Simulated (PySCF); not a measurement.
C3H8F2N2Si

Input

```
{"job": {"kind": "uv", "xc": "wB97X-D", "basis": "def2-SVPD", "nstates": 8, "ntriplets": 3}, "charge": 0, "multiplicity": 1}
F      1.251574    -0.437467     1.616932
C      1.726474    -0.523152     0.331899
C      0.643943    -0.111302    -0.675815
C      0.081928     1.287439    -0.337641
N     -1.259408     1.121039     0.171910
Si    -1.719532    -0.507843     0.375793
F     -3.146018    -0.819790    -0.301634
N     -0.471116    -1.021291    -0.680975
H      2.597948     0.136479     0.268840
H      2.031620    -1.564001     0.179050
H      1.123348    -0.106177    -1.664399
H      0.057476     1.911346    -1.239119
H      0.729598     1.777613     0.398485
H     -1.621483     1.911560     0.672734
H     -1.813679    -1.063563     1.712520
H     -0.220271    -1.981947    -0.839991
```

Command:

```sh
OMP_NUM_THREADS=1 python probes_run.py task.json out
```

Geometry: GFN2-xTB.

Level of theory: wB97X-D/def2-SVPD, SCF density, gas phase (PySCF 2.14.0).

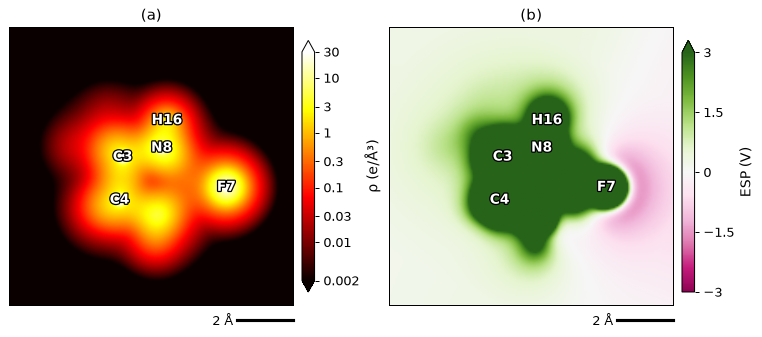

Figure 1. (a) electron density; (b) molecular electrostatic potential on the plane of atoms C4, C3 and N8.

Question: What does the map show?

Answer: The section cuts through C, F, N and H sites.
C–N (1.44 Å): ρ at the midpoint is about 2 e/Å³.
C–C (1.54 Å): ρ at the midpoint is about 1.6 e/Å³.
N–H (1.01 Å): the density is about 2.8 e/Å³ at the midpoint.
In this plane, outside the dense part of the molecule, the potential is most negative (−1.5 V) near F7.

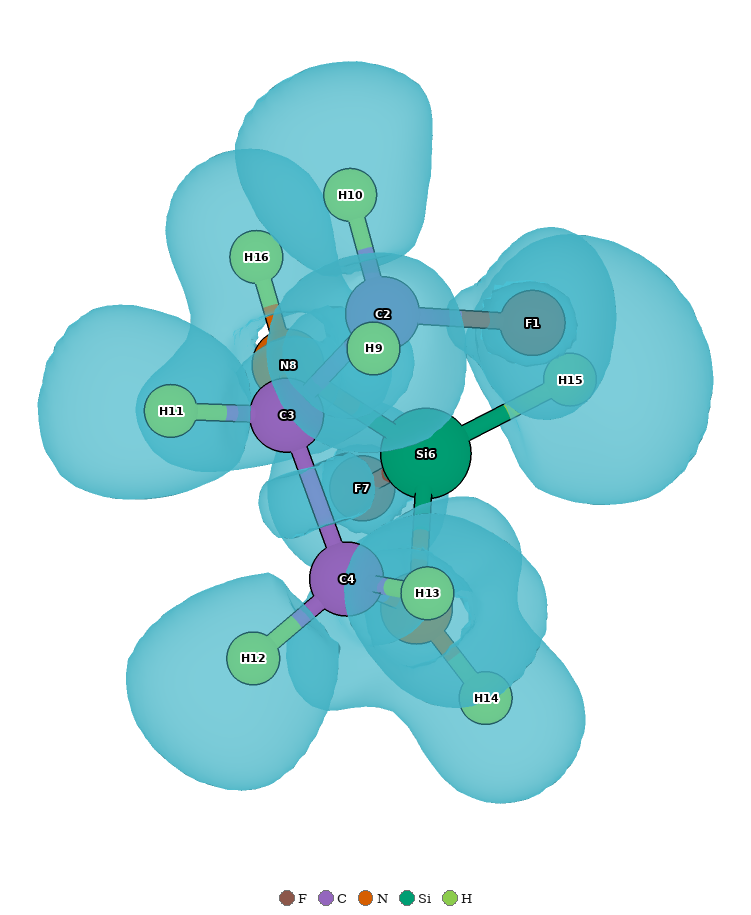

Figure 2. Isosurface of the ELF at 0.75 (cyan), seen at an oblique angle. Only the valence region is drawn (cores and ρ < 0.01 e/Å³ removed).

Question: Describe the localisation domains.

Answer: At this value the surface marks out two regions between bonded C–C atoms (shared pairs), six regions around hydrogen nuclei, one region on F in which the atom's valence shell and bonds are merged, one region wrapped around F (its lone pairs, merged into a ring or cap) and two joined regions spread over several atoms (H, N), in which their bonds and any lone pairs are merged. Profiles from the grid: C–F (1.37 Å): the ELF peaks at about 0.85 between the atoms (a shared but strongly polarised pair). C–N (1.44 Å): the ELF peaks at about 0.90 between the atoms: a covalent bond.

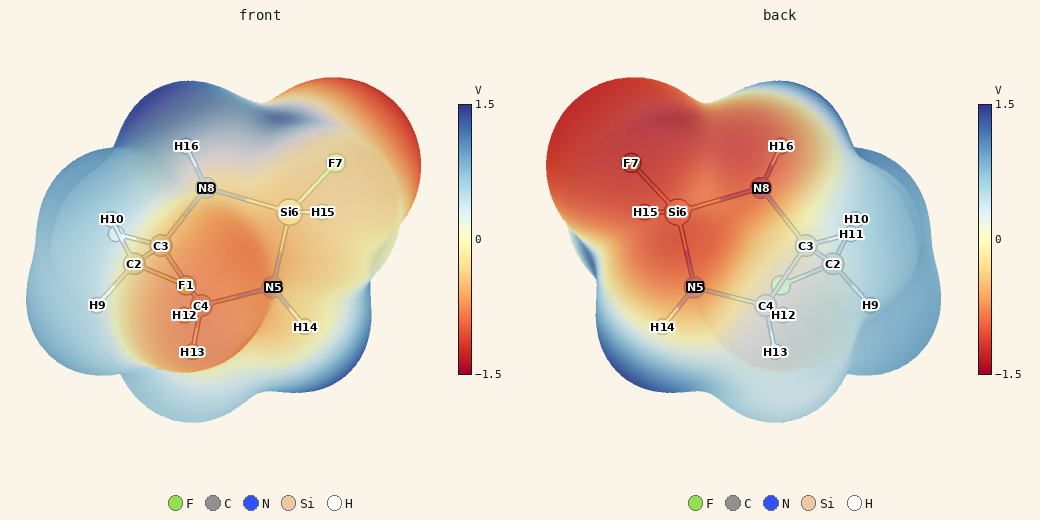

Figure 3. The electrostatic potential painted on the density surface at 0.001 e/bohr³, seen from the front and from behind; red is negative and blue positive.

Question: Where is the surface potential most negative and most positive?

Answer: The most negative region (about −1.3 V) lies over F7, the most positive (about +1.4 V) over H16.

The TDDFT wB97X-D/def2-SVPD run behind this (16 atoms in its input) took 2 min of wall time on one thread of Arm Neoverse N1, with a peak memory of 1 GiB. The host was shared with other jobs, which can slow a run.
